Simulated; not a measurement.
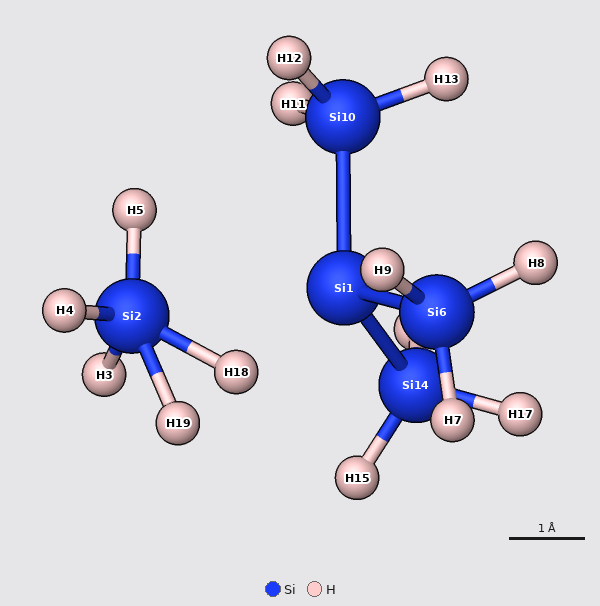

Figure 1. The starting structure (ball-and-stick view, seen on its broad side; atoms are numbered from 1 in the order of the input).

**Run report: Si$_{5}$H$_{14}$, molecular dynamics (part 1 of 3)**

The run: molecular dynamics of Si$_{5}$H$_{14}$. Method and program: RHF/def2-SVP.

It belongs to a series of runs on one base structure; here: dynamics from the highest image of the converged band. Figures and captions count atoms from 1; the log counts them from 0 in places.

Input file:
```yaml
crystal:
  periodic: [false, false, false]
  atoms:
    - { symbol: Si, position_ang: [0.1507, -0.140941, -0.135568] }
    - { symbol: Si, position_ang: [-0.229874, -0.19829, 2.715813] }
    - { symbol: H, position_ang: [-1.303272, -1.163841, 3.021334] }
    - { symbol: H, position_ang: [0.743095, 0.205688, 3.759185] }
    - { symbol: H, position_ang: [-0.936715, 1.087139, 2.419402] }
    - { symbol: Si, position_ang: [2.351974, -0.191907, -1.028573] }
    - { symbol: H, position_ang: [2.883012, -1.577597, -1.000434] }
    - { symbol: H, position_ang: [2.364813, 0.292137, -2.431709] }
    - { symbol: H, position_ang: [3.253019, 0.672085, -0.224178] }
    - { symbol: Si, position_ang: [-0.849354, 1.974952, -0.516223] }
    - { symbol: H, position_ang: [-2.262969, 1.959191, -0.069722] }
    - { symbol: H, position_ang: [-0.118253, 3.029426, 0.228154] }
    - { symbol: H, position_ang: [-0.809907, 2.301535, -1.963574] }
    - { symbol: Si, position_ang: [-1.139545, -1.868088, -1.148] }
    - { symbol: H, position_ang: [-1.228433, -3.03031, -0.227279] }
    - { symbol: H, position_ang: [-2.516265, -1.389769, -1.429751] }
    - { symbol: H, position_ang: [-0.530484, -2.332587, -2.419362] }
    - { symbol: H, position_ang: [0.609104, -0.985048, 1.514197] }
    - { symbol: H, position_ang: [0.807754, -1.526973, 2.405789] }
basis:
  gaussian: { orbitals: def2-SVP }
hamiltonian:
  xc: hf
md:
  timestep: 0.5
  n_steps: 200
  ensemble: nve
  temperature: 300.0
  initial_velocities: maxwell_boltzmann
  seed: 10451
```

Machine: 4 threads of Arm Neoverse V1, 24 GiB of memory available, shared host.

Run as:
```bash
dft run input.yaml --threads 4 --pin off --max-ram 5120MiB --backend cpu --events-out ev --progress --plain --runs-dir out
```

Output:
```
Engine: dft, aarch64-unknown-linux-gnu
Functional definition: HF
  exchange = exact_x
  correlation = 0
1650 factors; integrals over basis functions are off by at most 3.4e-4 eV
mean field evaluation 1: about -39513.0170 eV, gradient 2.1e1 eV
mean field evaluation 2: about -39513.0182 eV, gradient 2.1e1 eV
mean field evaluation 4: about -39515.6147 eV, gradient 1.7e0 eV
mean field evaluation 8: about -39515.6316 eV, gradient 3.1e-2 eV
mean field -39515.63165317 eV, -1452.1726785970 hartree, gradient 1.8e-5 eV, S^2 0.000000; 0 other end points of the search recorded, 0 dependent functions left out
the calculation of the forces begins
reference -39515.63165317 eV, -1452.1726785970 hartree; 42, 42 occupied and 118, 118 virtual orbitals, 1650 factors
md step     0: t =     0.00 fs  T =   300.0 K  F+E_penalty+E_count = -39515.63165317 eV  E_kin = 0.659226 eV  conserved = -39514.97242718 eV  (26 SCF iters)
these checks for a lower state are left out or cut short: starts, cluster_reference, orbital_swaps, neighbouring_geometries, increment
1650 factors; integrals over basis functions are off by at most 3.5e-4 eV
mean field -39515.61935536 eV, -1452.1722266609 hartree, gradient 1.2e-5 eV, S^2 0.000000; 0 other end points of the search recorded, 0 dependent functions left out
the calculation of the forces begins
reference -39515.61935536 eV, -1452.1722266609 hartree; 42, 42 occupied and 118, 118 virtual orbitals, 1650 factors
md step     1: t =     0.50 fs  T =   294.5 K  F+E_penalty+E_count = -39515.61935536 eV  E_kin = 0.647086 eV  conserved = -39514.97226917 eV  (24 SCF iters)
[... from here on the SCF iterations and repeated set-up lines of each step are left out, up to the last step ...]
md step     2: t =     1.00 fs  T =   279.5 K  F+E_penalty+E_count = -39515.58608475 eV  E_kin = 0.614169 eV  conserved = -39514.97191613 eV  (24 SCF iters)
md step     3: t =     1.50 fs  T =   257.5 K  F+E_penalty+E_count = -39515.53731345 eV  E_kin = 0.565880 eV  conserved = -39514.97143372 eV  (24 SCF iters)
md step     4: t =     2.00 fs  T =   232.0 K  F+E_penalty+E_count = -39515.48061606 eV  E_kin = 0.509718 eV  conserved = -39514.97089821 eV  (24 SCF iters)
md step     5: t =     2.50 fs  T =   206.6 K  F+E_penalty+E_count = -39515.42445096 eV  E_kin = 0.454065 eV  conserved = -39514.97038594 eV  (24 SCF iters)
md step     6: t =     3.00 fs  T =   185.2 K  F+E_penalty+E_count = -39515.37693433 eV  E_kin = 0.406970 eV  conserved = -39514.96996427 eV  (24 SCF iters)
md step     7: t =     3.50 fs  T =   170.7 K  F+E_penalty+E_count = -39515.34478015 eV  E_kin = 0.375104 eV  conserved = -39514.96967636 eV  (24 SCF iters)
md step     8: t =     4.00 fs  T =   165.2 K  F+E_penalty+E_count = -39515.33260404 eV  E_kin = 0.363069 eV  conserved = -39514.96953506 eV  (24 SCF iters)
md step     9: t =     4.50 fs  T =   169.8 K  F+E_penalty+E_count = -39515.34271591 eV  E_kin = 0.373195 eV  conserved = -39514.96952067 eV  (24 SCF iters)
md step    10: t =     5.00 fs  T =   184.7 K  F+E_penalty+E_count = -39515.37542606 eV  E_kin = 0.405836 eV  conserved = -39514.96959050 eV  (23 SCF iters)
md step    11: t =     5.50 fs  T =   209.4 K  F+E_penalty+E_count = -39515.42973625 eV  E_kin = 0.460042 eV  conserved = -39514.96969412 eV  (23 SCF iters)
md step    12: t =     6.00 fs  T =   243.2 K  F+E_penalty+E_count = -39515.50418110 eV  E_kin = 0.534388 eV  conserved = -39514.96979272 eV  (23 SCF iters)
md step    13: t =     6.50 fs  T =   285.6 K  F+E_penalty+E_count = -39515.59752521 eV  E_kin = 0.627646 eV  conserved = -39514.96987921 eV  (23 SCF iters)
md step    14: t =     7.00 fs  T =   336.3 K  F+E_penalty+E_count = -39515.70900745 eV  E_kin = 0.739007 eV  conserved = -39514.97000029 eV  (23 SCF iters)
md step    15: t =     7.50 fs  T =   394.8 K  F+E_penalty+E_count = -39515.83782141 eV  E_kin = 0.867556 eV  conserved = -39514.97026552 eV  (23 SCF iters)
md step    16: t =     8.00 fs  T =   460.0 K  F+E_penalty+E_count = -39515.98163411 eV  E_kin = 1.010786 eV  conserved = -39514.97084802 eV  (23 SCF iters)
md step    17: t =     8.50 fs  T =   528.9 K  F+E_penalty+E_count = -39516.13418107 eV  E_kin = 1.162240 eV  conserved = -39514.97194084 eV  (22 SCF iters)
md step    18: t =     9.00 fs  T =   595.7 K  F+E_penalty+E_count = -39516.28256159 eV  E_kin = 1.308896 eV  conserved = -39514.97366566 eV  (22 SCF iters)
md step    19: t =     9.50 fs  T =   650.7 K  F+E_penalty+E_count = -39516.40569552 eV  E_kin = 1.429790 eV  conserved = -39514.97590591 eV  (21 SCF iters)
md step    20: t =    10.00 fs  T =   681.9 K  F+E_penalty+E_count = -39516.47651400 eV  E_kin = 1.498430 eV  conserved = -39514.97808399 eV  (21 SCF iters)
md step    21: t =    10.50 fs  T =   679.0 K  F+E_penalty+E_count = -39516.47114191 eV  E_kin = 1.492127 eV  conserved = -39514.97901477 eV  (21 SCF iters)
md step    22: t =    11.00 fs  T =   641.3 K  F+E_penalty+E_count = -39516.38646211 eV  E_kin = 1.409168 eV  conserved = -39514.97729413 eV  (24 SCF iters)
md step    23: t =    11.50 fs  T =   585.5 K  F+E_penalty+E_count = -39516.25916048 eV  E_kin = 1.286510 eV  conserved = -39514.97265037 eV  (20 SCF iters)
md step    24: t =    12.00 fs  T =   545.6 K  F+E_penalty+E_count = -39516.16631238 eV  E_kin = 1.198837 eV  conserved = -39514.96747535 eV  (21 SCF iters)
md step    25: t =    12.50 fs  T =   556.2 K  F+E_penalty+E_count = -39516.18803121 eV  E_kin = 1.222147 eV  conserved = -39514.96588388 eV  (21 SCF iters)
md step    26: t =    13.00 fs  T =   627.6 K  F+E_penalty+E_count = -39516.34869055 eV  E_kin = 1.379114 eV  conserved = -39514.96957673 eV  (21 SCF iters)
md step    27: t =    13.50 fs  T =   736.3 K  F+E_penalty+E_count = -39516.59354674 eV  E_kin = 1.617859 eV  conserved = -39514.97568809 eV  (20 SCF iters)
md step    28: t =    14.00 fs  T =   841.3 K  F+E_penalty+E_count = -39516.82885091 eV  E_kin = 1.848769 eV  conserved = -39514.98008151 eV  (20 SCF iters)
md step    29: t =    14.50 fs  T =   910.6 K  F+E_penalty+E_count = -39516.98200268 eV  E_kin = 2.000912 eV  conserved = -39514.98109049 eV  (20 SCF iters)
md step    30: t =    15.00 fs  T =   932.8 K  F+E_penalty+E_count = -39517.02926185 eV  E_kin = 2.049697 eV  conserved = -39514.97956510 eV  (21 SCF iters)
md step    31: t =    15.50 fs  T =   914.5 K  F+E_penalty+E_count = -39516.98663641 eV  E_kin = 2.009605 eV  conserved = -39514.97703163 eV  (21 SCF iters)
md step    32: t =    16.00 fs  T =   871.0 K  F+E_penalty+E_count = -39516.88837573 eV  E_kin = 1.913862 eV  conserved = -39514.97451375 eV  (21 SCF iters)
md step    33: t =    16.50 fs  T =   818.5 K  F+E_penalty+E_count = -39516.77092740 eV  E_kin = 1.798497 eV  conserved = -39514.97243076 eV  (21 SCF iters)
md step    34: t =    17.00 fs  T =   771.1 K  F+E_penalty+E_count = -39516.66534305 eV  E_kin = 1.694428 eV  conserved = -39514.97091481 eV  (22 SCF iters)
md step    35: t =    17.50 fs  T =   739.2 K  F+E_penalty+E_count = -39516.59441391 eV  E_kin = 1.624402 eV  conserved = -39514.97001143 eV  (22 SCF iters)
md step    36: t =    18.00 fs  T =   729.0 K  F+E_penalty+E_count = -39516.57156558 eV  E_kin = 1.601854 eV  conserved = -39514.96971192 eV  (21 SCF iters)
md step    37: t =    18.50 fs  T =   742.2 K  F+E_penalty+E_count = -39516.60082512 eV  E_kin = 1.630895 eV  conserved = -39514.96992969 eV  (21 SCF iters)
md step    38: t =    19.00 fs  T =   777.0 K  F+E_penalty+E_count = -39516.67801840 eV  E_kin = 1.707495 eV  conserved = -39514.97052351 eV  (21 SCF iters)
md step    39: t =    19.50 fs  T =   828.9 K  F+E_penalty+E_count = -39516.79282753 eV  E_kin = 1.821462 eV  conserved = -39514.97136568 eV  (22 SCF iters)
md step    40: t =    20.00 fs  T =   891.2 K  F+E_penalty+E_count = -39516.93081671 eV  E_kin = 1.958435 eV  conserved = -39514.97238131 eV  (22 SCF iters)
md step    41: t =    20.50 fs  T =   956.3 K  F+E_penalty+E_count = -39517.07483239 eV  E_kin = 2.101302 eV  conserved = -39514.97353075 eV  (22 SCF iters)
md step    42: t =    21.00 fs  T =  1015.4 K  F+E_penalty+E_count = -39517.20598499 eV  E_kin = 2.231243 eV  conserved = -39514.97474158 eV  (22 SCF iters)
md step    43: t =    21.50 fs  T =  1060.0 K  F+E_penalty+E_count = -39517.30514920 eV  E_kin = 2.329326 eV  conserved = -39514.97582329 eV  (22 SCF iters)
md step    44: t =    22.00 fs  T =  1082.9 K  F+E_penalty+E_count = -39517.35611446 eV  E_kin = 2.379687 eV  conserved = -39514.97642740 eV  (22 SCF iters)
md step    45: t =    22.50 fs  T =  1080.7 K  F+E_penalty+E_count = -39517.35085724 eV  E_kin = 2.374739 eV  conserved = -39514.97611831 eV  (24 SCF iters)
md step    46: t =    23.00 fs  T =  1056.3 K  F+E_penalty+E_count = -39517.29574118 eV  E_kin = 2.321128 eV  conserved = -39514.97461353 eV  (22 SCF iters)
md step    47: t =    23.50 fs  T =  1020.7 K  F+E_penalty+E_count = -39517.21507037 eV  E_kin = 2.242933 eV  conserved = -39514.97213737 eV  (21 SCF iters)
md step    48: t =    24.00 fs  T =   990.9 K  F+E_penalty+E_count = -39517.14709061 eV  E_kin = 2.177500 eV  conserved = -39514.96959054 eV  (21 SCF iters)
md step    49: t =    24.50 fs  T =   984.0 K  F+E_penalty+E_count = -39517.13040504 eV  E_kin = 2.162215 eV  conserved = -39514.96819008 eV  (21 SCF iters)
md step    50: t =    25.00 fs  T =  1009.2 K  F+E_penalty+E_count = -39517.18627832 eV  E_kin = 2.217617 eV  conserved = -39514.96866156 eV  (21 SCF iters)
md step    51: t =    25.50 fs  T =  1063.7 K  F+E_penalty+E_count = -39517.30809613 eV  E_kin = 2.337368 eV  conserved = -39514.97072826 eV  (21 SCF iters)
md step    52: t =    26.00 fs  T =  1133.9 K  F+E_penalty+E_count = -39517.46512939 eV  E_kin = 2.491728 eV  conserved = -39514.97340158 eV  (21 SCF iters)
md step    53: t =    26.50 fs  T =  1202.0 K  F+E_penalty+E_count = -39517.61686267 eV  E_kin = 2.641196 eV  conserved = -39514.97566695 eV  (20 SCF iters)
md step    54: t =    27.00 fs  T =  1252.2 K  F+E_penalty+E_count = -39517.72838750 eV  E_kin = 2.751508 eV  conserved = -39514.97687979 eV  (20 SCF iters)
md step    55: t =    27.50 fs  T =  1276.0 K  F+E_penalty+E_count = -39517.78068533 eV  E_kin = 2.803889 eV  conserved = -39514.97679677 eV  (20 SCF iters)
md step    56: t =    28.00 fs  T =  1273.8 K  F+E_penalty+E_count = -39517.77469614 eV  E_kin = 2.799158 eV  conserved = -39514.97553806 eV  (20 SCF iters)
md step    57: t =    28.50 fs  T =  1254.1 K  F+E_penalty+E_count = -39517.72940921 eV  E_kin = 2.755788 eV  conserved = -39514.97362149 eV  (20 SCF iters)
md step    58: t =    29.00 fs  T =  1229.6 K  F+E_penalty+E_count = -39517.67375219 eV  E_kin = 2.701878 eV  conserved = -39514.97187444 eV  (20 SCF iters)
md step    59: t =    29.50 fs  T =  1211.9 K  F+E_penalty+E_count = -39517.63406816 eV  E_kin = 2.663032 eV  conserved = -39514.97103637 eV  (20 SCF iters)
md step    60: t =    30.00 fs  T =  1206.8 K  F+E_penalty+E_count = -39517.62311944 eV  E_kin = 2.651839 eV  conserved = -39514.97128048 eV  (20 SCF iters)
md step    61: t =    30.50 fs  T =  1212.9 K  F+E_penalty+E_count = -39517.63735456 eV  E_kin = 2.665216 eV  conserved = -39514.97213825 eV  (20 SCF iters)
md step    62: t =    31.00 fs  T =  1224.4 K  F+E_penalty+E_count = -39517.66351313 eV  E_kin = 2.690594 eV  conserved = -39514.97291871 eV  (20 SCF iters)
md step    63: t =    31.50 fs  T =  1235.8 K  F+E_penalty+E_count = -39517.68874650 eV  E_kin = 2.715560 eV  conserved = -39514.97318621 eV  (20 SCF iters)
md step    64: t =    32.00 fs  T =  1244.4 K  F+E_penalty+E_count = -39517.70736374 eV  E_kin = 2.734450 eV  conserved = -39514.97291375 eV  (20 SCF iters)
md step    65: t =    32.50 fs  T =  1251.2 K  F+E_penalty+E_count = -39517.72170070 eV  E_kin = 2.749365 eV  conserved = -39514.97233573 eV  (20 SCF iters)
md step    66: t =    33.00 fs  T =  1259.3 K  F+E_penalty+E_count = -39517.73896896 eV  E_kin = 2.767235 eV  conserved = -39514.97173429 eV  (20 SCF iters)
md step    67: t =    33.50 fs  T =  1272.3 K  F+E_penalty+E_count = -39517.76713742 eV  E_kin = 2.795826 eV  conserved = -39514.97131158 eV  (21 SCF iters)
md step    68: t =    34.00 fs  T =  1292.7 K  F+E_penalty+E_count = -39517.81180983 eV  E_kin = 2.840642 eV  conserved = -39514.97116743 eV  (21 SCF iters)
md step    69: t =    34.50 fs  T =  1321.2 K  F+E_penalty+E_count = -39517.87459620 eV  E_kin = 2.903272 eV  conserved = -39514.97132390 eV  (27 SCF iters)
md step    70: t =    35.00 fs  T =  1356.6 K  F+E_penalty+E_count = -39517.95267328 eV  E_kin = 2.980910 eV  conserved = -39514.97176320 eV  (21 SCF iters)
md step    71: t =    35.50 fs  T =  1395.5 K  F+E_penalty+E_count = -39518.03903716 eV  E_kin = 3.066591 eV  conserved = -39514.97244593 eV  (21 SCF iters)
md step    72: t =    36.00 fs  T =  1433.4 K  F+E_penalty+E_count = -39518.12315661 eV  E_kin = 3.149841 eV  conserved = -39514.97331547 eV  (20 SCF iters)
md step    73: t =    36.50 fs  T =  1464.3 K  F+E_penalty+E_count = -39518.19199354 eV  E_kin = 3.217721 eV  conserved = -39514.97427292 eV  (20 SCF iters)
md step    74: t =    37.00 fs  T =  1482.0 K  F+E_penalty+E_count = -39518.23167159 eV  E_kin = 3.256521 eV  conserved = -39514.97515025 eV  (20 SCF iters)
md step    75: t =    37.50 fs  T =  1481.1 K  F+E_penalty+E_count = -39518.23020760 eV  E_kin = 3.254530 eV  conserved = -39514.97567732 eV  (20 SCF iters)
md step    76: t =    38.00 fs  T =  1459.0 K  F+E_penalty+E_count = -39518.18164314 eV  E_kin = 3.206142 eV  conserved = -39514.97550111 eV  (20 SCF iters)
md step    77: t =    38.50 fs  T =  1418.4 K  F+E_penalty+E_count = -39518.09110714 eV  E_kin = 3.116775 eV  conserved = -39514.97433192 eV  (21 SCF iters)
md step    78: t =    39.00 fs  T =  1368.1 K  F+E_penalty+E_count = -39517.97855701 eV  E_kin = 3.006324 eV  conserved = -39514.97223285 eV  (21 SCF iters)
md step    79: t =    39.50 fs  T =  1323.0 K  F+E_penalty+E_count = -39517.87704817 eV  E_kin = 2.907156 eV  conserved = -39514.96989250 eV  (21 SCF iters)
md step    80: t =    40.00 fs  T =  1298.6 K  F+E_penalty+E_count = -39517.82207443 eV  E_kin = 2.853585 eV  conserved = -39514.96848975 eV  (21 SCF iters)
md step    81: t =    40.50 fs  T =  1304.0 K  F+E_penalty+E_count = -39517.83447069 eV  E_kin = 2.865510 eV  conserved = -39514.96896110 eV  (21 SCF iters)
md step    82: t =    41.00 fs  T =  1336.2 K  F+E_penalty+E_count = -39517.90730990 eV  E_kin = 2.936103 eV  conserved = -39514.97120699 eV  (21 SCF iters)
md step    83: t =    41.50 fs  T =  1380.5 K  F+E_penalty+E_count = -39518.00755168 eV  E_kin = 3.033459 eV  conserved = -39514.97409274 eV  (21 SCF iters)
md step    84: t =    42.00 fs  T =  1418.1 K  F+E_penalty+E_count = -39518.09236430 eV  E_kin = 3.116107 eV  conserved = -39514.97625716 eV  (20 SCF iters)
md step    85: t =    42.50 fs  T =  1434.4 K  F+E_penalty+E_count = -39518.12898520 eV  E_kin = 3.152074 eV  conserved = -39514.97691091 eV  (20 SCF iters)
md step    86: t =    43.00 fs  T =  1424.7 K  F+E_penalty+E_count = -39518.10668642 eV  E_kin = 3.130614 eV  conserved = -39514.97607210 eV  (20 SCF iters)
md step    87: t =    43.50 fs  T =  1393.7 K  F+E_penalty+E_count = -39518.03698113 eV  E_kin = 3.062618 eV  conserved = -39514.97436275 eV  (20 SCF iters)
md step    88: t =    44.00 fs  T =  1352.6 K  F+E_penalty+E_count = -39517.94486529 eV  E_kin = 2.972301 eV  conserved = -39514.97256477 eV  (21 SCF iters)
md step    89: t =    44.50 fs  T =  1313.2 K  F+E_penalty+E_count = -39517.85705747 eV  E_kin = 2.885756 eV  conserved = -39514.97130100 eV  (21 SCF iters)
md step    90: t =    45.00 fs  T =  1284.2 K  F+E_penalty+E_count = -39517.79278059 eV  E_kin = 2.822024 eV  conserved = -39514.97075687 eV  (21 SCF iters)
md step    91: t =    45.50 fs  T =  1269.6 K  F+E_penalty+E_count = -39517.76068293 eV  E_kin = 2.789943 eV  conserved = -39514.97074018 eV  (21 SCF iters)
md step    92: t =    46.00 fs  T =  1269.8 K  F+E_penalty+E_count = -39517.76130256 eV  E_kin = 2.790373 eV  conserved = -39514.97092986 eV  (21 SCF iters)
md step    93: t =    46.50 fs  T =  1283.6 K  F+E_penalty+E_count = -39517.79161289 eV  E_kin = 2.820503 eV  conserved = -39514.97110989 eV  (21 SCF iters)
md step    94: t =    47.00 fs  T =  1309.2 K  F+E_penalty+E_count = -39517.84822104 eV  E_kin = 2.876968 eV  conserved = -39514.97125275 eV  (21 SCF iters)
md step    95: t =    47.50 fs  T =  1345.4 K  F+E_penalty+E_count = -39517.92795694 eV  E_kin = 2.956505 eV  conserved = -39514.97145169 eV  (21 SCF iters)
md step    96: t =    48.00 fs  T =  1390.2 K  F+E_penalty+E_count = -39518.02666836 eV  E_kin = 3.054849 eV  conserved = -39514.97181900 eV  (24 SCF iters)
md step    97: t =    48.50 fs  T =  1440.4 K  F+E_penalty+E_count = -39518.13766078 eV  E_kin = 3.165243 eV  conserved = -39514.97241793 eV  (22 SCF iters)
md step    98: t =    49.00 fs  T =  1491.6 K  F+E_penalty+E_count = -39518.25081296 eV  E_kin = 3.277569 eV  conserved = -39514.97324347 eV  (21 SCF iters)
md step    99: t =    49.50 fs  T =  1537.5 K  F+E_penalty+E_count = -39518.35275292 eV  E_kin = 3.378535 eV  conserved = -39514.97421748 eV  (21 SCF iters)
md step   100: t =    50.00 fs  T =  1571.4 K  F+E_penalty+E_count = -39518.42816533 eV  E_kin = 3.452975 eV  conserved = -39514.97519005 eV  (21 SCF iters)
md step   101: t =    50.50 fs  T =  1586.5 K  F+E_penalty+E_count = -39518.46224099 eV  E_kin = 3.486309 eV  conserved = -39514.97593196 eV  (21 SCF iters)
md step   102: t =    51.00 fs  T =  1578.3 K  F+E_penalty+E_count = -39518.44429885 eV  E_kin = 3.468145 eV  conserved = -39514.97615392 eV  (21 SCF iters)
md step   103: t =    51.50 fs  T =  1545.7 K  F+E_penalty+E_count = -39518.37220064 eV  E_kin = 3.396618 eV  conserved = -39514.97558265 eV  (21 SCF iters)
```

Time and hardware: the run behind this (19 atoms in its input) needed 7.1 min of wall time on 4 threads of Arm Neoverse V1. The machine was shared with other jobs. The program was a development build.
